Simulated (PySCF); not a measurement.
# One shape, several levels: C2H3FO2 (SMILES O=CC(O)F)

Wanted: a comparison of 3 runs (HF/STO-3G, HF/def2-SVP, HF/def2-TZVP) of C2H3FO2. Input form: a Python script.

Program for the calculation: PySCF 2.14.0.

### Step 1. The molecule

C2H3FO2: 8 atoms, total charge 0, spin state singlet. As SMILES, `O=CC(O)F`. The coordinates come from a PBE0-D4/def2-TZVP relaxation. This is one conformer, not always the lowest.

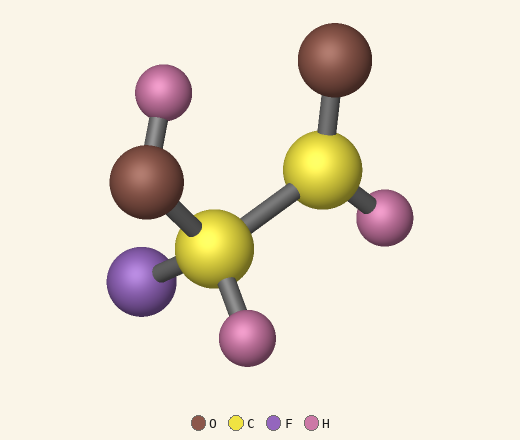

The structure, seen from a chosen angle (oxygen brown, carbon yellow, fluorine purple, hydrogen pink).

### Step 2. The polarisability at HF/STO-3G (run 1)

Contents of input.py:

```python
import numpy
from pyscf import gto, scf
from pyscf.prop.polarizability import rhf

molecule = gto.Mole()
molecule.atom = '''
O       -1.673800       0.110900       0.448400
C       -0.838400       0.291600      -0.390900
C        0.635600       0.020900      -0.098700
O        0.831500      -0.325400       1.191700
F        0.966700      -1.012000      -0.970700
H       -1.087100       0.609700      -1.419300
H        1.280000       0.865200      -0.364300
H       -0.022200      -0.617900       1.548000
'''
molecule.max_memory = 1860
molecule.verbose = 3
molecule.basis = 'sto-3g'
molecule.charge = 0
molecule.build()

mf = scf.RHF(molecule)
mf.conv_tol = 1e-10
mf.kernel()
if not mf.converged:
    mf = mf.newton().run(mf.mo_coeff, mf.mo_occ)

etot = mf.e_tot
print(f'total energy: {etot:.8f} hartree')
pol = rhf.Polarizability(mf)
alpha = pol.polarizability()
print('isotropic polarizability %.4f bohr^3' % (numpy.trace(alpha) / 3))
alpha_w = pol.polarizability_with_freq(freq=0.0774)
beta = pol.hyper_polarizability()
```

The run is started by

```console
$ OMP_NUM_THREADS=1 python input.py
```

The log of the run:

```text
converged SCF energy = -322.221008780355
total energy: -322.22100878 hartree
isotropic polarizability 13.7542 bohr^3
```

Wall time 1.1 s (1 thread of Arm Neoverse V1, shared host); peak memory 0.11 GiB.

### Step 3. The polarisability at HF/def2-SVP (run 2)

Contents of run.py:

```python
import numpy
from pyscf import gto, scf
from pyscf.prop.polarizability import rhf

molecule = gto.M(
    atom='''
O     -3.163024     0.209571     0.847353
C     -1.584346     0.551044    -0.738694
C      1.201110     0.039495    -0.186516
O      1.571307    -0.614917     2.251987
F      1.826798    -1.912403    -1.834357
H     -2.054321     1.152166    -2.682088
H      2.418849     1.634991    -0.688427
H     -0.041952    -1.167662     2.925296
''',
    verbose=3,
    max_memory=1860,
    basis='def2-svp',
    spin=0,
    unit='bohr',
)

hf = scf.RHF(molecule)
hf.conv_tol = 1e-10
hf.kernel()
if not hf.converged:
    hf = hf.newton().run(hf.mo_coeff, hf.mo_occ)

etot = hf.e_tot
print('E(%s) = %.9f' % ('HF', etot))
pol = rhf.Polarizability(hf)
alpha = pol.polarizability()
print('isotropic polarizability %.4f bohr^3' % (numpy.trace(alpha) / 3))
alpha_w = pol.polarizability_with_freq(freq=0.0774)
beta = pol.hyper_polarizability()
```

The run is started by

```console
$ OMP_NUM_THREADS=1 python run.py
```

The log of the run:

```text
converged SCF energy = -326.37131893377
E(HF) = -326.371318934
isotropic polarizability 24.1884 bohr^3
```

Wall time 22 s (1 thread of Arm Neoverse V1, shared host); peak memory 0.16 GiB.

### Step 4. The polarisability at HF/def2-TZVP (run 3)

Contents of calc.py:

```python
import numpy
from pyscf import gto
from pyscf.prop.polarizability import rhf

system = gto.M(
    atom='''
O     -3.163024     0.209571     0.847353
C     -1.584346     0.551044    -0.738694
C      1.201110     0.039495    -0.186516
O      1.571307    -0.614917     2.251987
F      1.826798    -1.912403    -1.834357
H     -2.054321     1.152166    -2.682088
H      2.418849     1.634991    -0.688427
H     -0.041952    -1.167662     2.925296
''',
    basis='def2-tzvp',
    charge=0,
    max_memory=1860,
    unit='bohr',
    verbose=3,
)

mf = system.RHF()
mf.conv_tol = 1e-10
mf.kernel()
if not mf.converged:
    mf = mf.newton().run(mf.mo_coeff, mf.mo_occ)

etot = mf.e_tot
print('E = %.10f Eh' % etot)
pol = rhf.Polarizability(mf)
alpha = pol.polarizability()
print('isotropic polarizability %.4f bohr^3' % (numpy.trace(alpha) / 3))
alpha_w = pol.polarizability_with_freq(freq=0.0774)
beta = pol.hyper_polarizability()
```

The run is started by

```console
$ OMP_NUM_THREADS=1 python calc.py
```

The log of the run:

```text
converged SCF energy = -326.768854169678
E = -326.7688541697 Eh
isotropic polarizability 28.5995 bohr^3
```

It took 9.9 min on 1 thread of Arm Neoverse V1, shared host; peak memory 0.97 GiB.

### Step 5. The series

| run | level | energy (Eh) | dipole moment (D) | HOMO energy (eV) | LUMO energy (eV) | wall time |
| --- | --- | --- | --- | --- | --- | --- |
| 1 | HF/STO-3G | -322.221009 | 1.40 | -9.49 | 6.99 | 1.1 s |
| 2 | HF/def2-SVP | -326.371319 | 2.15 | -12.62 | 2.90 | 22 s |
| 3 | HF/def2-TZVP | -326.768854 | 2.10 | -12.59 | 2.61 | 9.9 min |

### Step 6. Outcome

| quantity | value |
| --- | --- |
| run 3: total energy | -326.76885 Eh |
| run 3: dipole moment | 2.10 D |
| run 3: HOMO energy | -12.59 eV |
| run 3: LUMO energy | 2.61 eV |
| run 3: HOMO–LUMO gap | 15.20 eV |
| run 3: mean static polarisability | 28.6 bohr³ |
| run 3: mean polarisability at ω = 0.0774 Eh | 29.0 bohr³ |

In words: The dipole moment (its size) runs from 1.40 D (HF/STO-3G) to 2.15 D (HF/def2-SVP). The HOMO–LUMO gap runs from 15.20 eV (HF/def2-TZVP) to 16.49 eV (HF/STO-3G). In run 1 the basis is minimal, so the values are rough. All runs together took 10 min, the longest 9.9 min.
